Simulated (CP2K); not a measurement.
# N-methylformamide: bond lengths and angles

N-methylformamide (C₂H₅NO), its geometry optimised with PBE in CP2K. Hydrogen atoms carry no label.

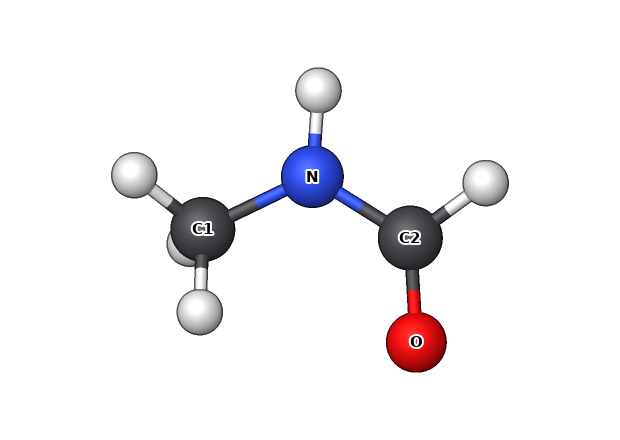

All atoms other than hydrogen lie in one plane, to within 0.01 Å. Among the bonds without hydrogen the shortest is a C–O bond with 1.231 Å, the longest a C–N bond with 1.457 Å.

| bond | length (Å) |
| --- | --- |
| C1–N | 1.457 |
| N–C2 | 1.365 |
| C2–O | 1.231 |

| angle | degrees |
| --- | --- |
| C1–N–C2 | 122.4 |
| N–C2–O | 124.8 |

The run (CP2K, relaxation, PBE, C2H5NO, 9 atoms, basis TZV2P-MOLOPT) took 3.1 min on 2 threads of Arm Neoverse V1, shared host.
